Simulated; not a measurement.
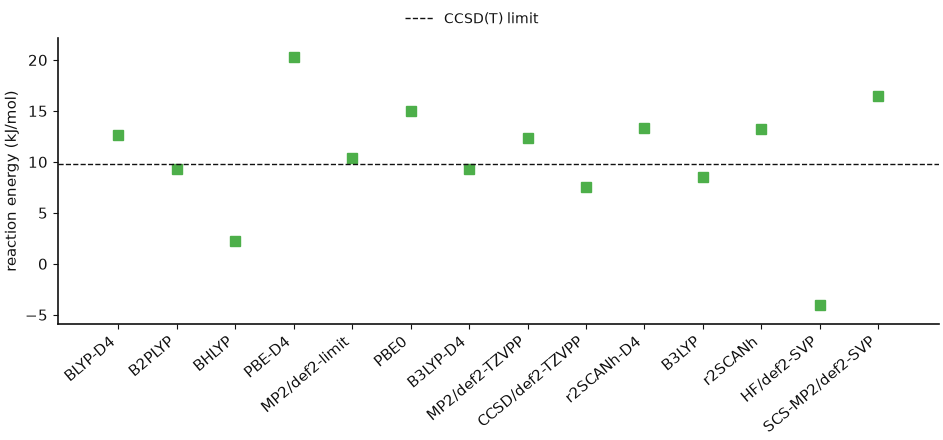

Electronic reaction energy of CH₇BSi₂ (CB1[SiH2][SiH2]1) → CH₇BSi₂ ([SiH3][SiH]1BC1) (SMILES in brackets) at several levels (functionals in def2-TZVPP unless a basis is named), isolated molecules at PBE0-D4 triple-zeta geometries, minima by their frequencies, no zero-point or thermal terms. The line is frozen-core CCSD(T) at the basis limit (MP2 extrapolated from triple and quadruple zeta, plus CCSD(T) less MP2 in a smaller set). B2PLYP holds a correlation term that converges slowly with the basis, so part of the distance to the limit is basis error. No dispersion term is added to B2PLYP, BHLYP, PBE0, B3LYP and r2SCANh. The distance of MP2/def2-TZVPP, CCSD/def2-TZVPP, HF/def2-SVP and SCS-MP2/def2-SVP to the limit includes basis error.

> What range do the values span, the line included?

From −4.0 kJ/mol (HF/def2-SVP) to 20.2 kJ/mol (PBE-D4).

> Give the values.

```tsv
level	kJ/mol	less CCSD(T) limit
BLYP-D4	12.6	2.8
B2PLYP	9.3	−0.4
BHLYP	2.2	−7.6
PBE-D4	20.2	10.5
MP2/def2-limit	10.4	0.6
PBE0	15.0	5.2
B3LYP-D4	9.3	−0.5
MP2/def2-TZVPP	12.3	2.6
CCSD/def2-TZVPP	7.5	−2.3
r2SCANh-D4	13.3	3.6
B3LYP	8.6	−1.2
r2SCANh	13.2	3.5
HF/def2-SVP	−4.0	−13.8
SCS-MP2/def2-SVP	16.4	6.6
CCSD(T) limit	9.8	0.0
```
